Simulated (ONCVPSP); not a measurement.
Pseudopotential generation, with input and output: Dy

System: dysprosium (Dy, Z = 66), core [Kr] 4d10, reference valence 4f10 5s2 5p6 6s1.5 (an ion of charge +0.5), valence charge 20.
Method: ONCV potential, LDA (Perdew-Wang 92), scalar-relativistic, made with ONCVPSP 4.0.1.

Input:
```
# ATOM AND REFERENCE CONFIGURATION
# atsym  z   nc   nv     iexc    psfile
  Dy 66.00    9    4  -001012      upf
#
#   n    l    f
    1    0    2.00
    2    0    2.00
    2    1    6.00
    3    0    2.00
    3    1    6.00
    3    2   10.00
    4    0    2.00
    4    1    6.00
    4    2   10.00
    4    3   10.00
    5    0    2.00
    5    1    6.00
    6    0    1.50
#
# PSEUDOPOTENTIAL AND OPTIMIZATION
# lmax
    3
#
#   l,   rc,      ep,       ncon, nbas, qcut
    0    1.75    0.00    4    9    7.60
    1    2.55    0.00    4    7    6.20
    2    2.00    0.40    4    9    5.30
    3    0.90    0.00    4    9   20.00
#
# LOCAL POTENTIAL
# lloc, lpopt,  rc(5),   dvloc0
    4    1    0.65    2.00
#
# VANDERBILT-KLEINMAN-BYLANDER PROJECTORs
# l, nproj, debl
    0    3    1.40
    1    2    4.00
    2    1    3.00
    3    2    0.70
#
# MODEL CORE CHARGE
# icmod, fcfact, rcfact
    1    0.65    0.00
#
# LOG DERIVATIVE ANALYSIS
# epsh1, epsh2, depsh
   -3.00    5.00    0.02
#
# OUTPUT GRID
# rlmax, drl
    6.00    0.01
#
# TEST CONFIGURATIONS
# ncnf
    4
# nvcnf
#   n    l    f
    4
    4    3   10.00
    5    0    2.00
    5    1    6.00
    6    0    2.00
#
    4
    4    3   10.00
    5    0    2.00
    5    1    6.00
    6    0    1.00
#
    4
    4    3   10.00
    5    0    2.00
    5    1    6.00
    6    0    0.00
#
    4
    4    3   10.00
    5    0    1.00
    5    1    6.00
    6    0    2.00
#
```

Run as:
```bash
oncvpsp.x < Dy.dat > Dy.out
```

The program's output (extracts):
```
ONCVPSP  (Optimized Norm-Conservinng Vanderbilt PSeudopotential)
scalar-relativistic version 4.0.1

#   n    l    f        energy (Ha)
    1    0    2.00    -1.9703703E+03
    2    0    2.00    -3.2824789E+02
    2    1    6.00    -2.9137944E+02
    3    0    2.00    -7.3132577E+01
    3    1    6.00    -6.1815578E+01
    3    2   10.00    -4.7235238E+01
    4    0    2.00    -1.4535134E+01
    4    1    6.00    -1.0807622E+01
    4    2   10.00    -5.7317622E+00
    4    3   10.00    -2.3619030E-01
    5    0    2.00    -1.9184827E+00
    5    1    6.00    -1.0512664E+00
    6    0    1.50    -2.3600385E-01

Reference configufation results
  iterations    34
  all-electron total energy (Ha)   -1.21492610D+04

Begin loop to  construct optimized pseudo wave functions
and semi-local pseudopoentials for all angular momenta

   Wellstate for l =  0  n =  7
     eigenvalue =   1.1640
     asymptotic potential =   1.6640
     half-point radius =  3.7809

Calculating optimized projector #   1

 for l=   0

    Fraction of norm inside rc  0.855079
    Optimizing pswf for qcut=   7.59 a_B^-1,  ecut=  28.81 Ha
    Residual kinetic energy error=  4.05D-07 Ha
 ERROR pspot:  first pseudo wave function has node,          program will stop
 ERROR pspot: try changing psp parameters for this l
```

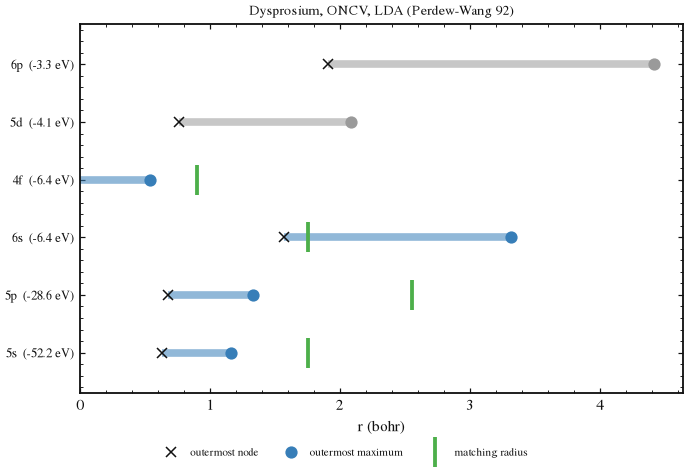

*Outer shells of the all-electron reference atom: each bar runs from the outermost node (or the nucleus) to the outermost maximum of u(r); the tick is the radius chosen for the pseudo-wave. Shells without a tick have no pseudo-wave of their own. Levels, nodes and maxima are from ld1.x, scalar-relativistic.*

- Radii against the shells: 5s: 1.75 bohr, outside the maximum; 5p: 2.55 bohr, outside the maximum; 6s: 1.75 bohr, between node and maximum; 4f: 0.90 bohr, outside the maximum.

What the run reported:

| quantity | value |
| --- | --- |
| outcome | ended with an error |
| hardware | 1 CPU thread, shared host |
| wall time | 0.62 s |

What went wrong:

The generator stopped with the message “ERROR pspot: first pseudo wave function has node, program will stop”. In words: the optimised pseudo-wave of the first projector has a node, so the radial equation cannot be inverted for a potential. It was at work on the s channel when it stopped.
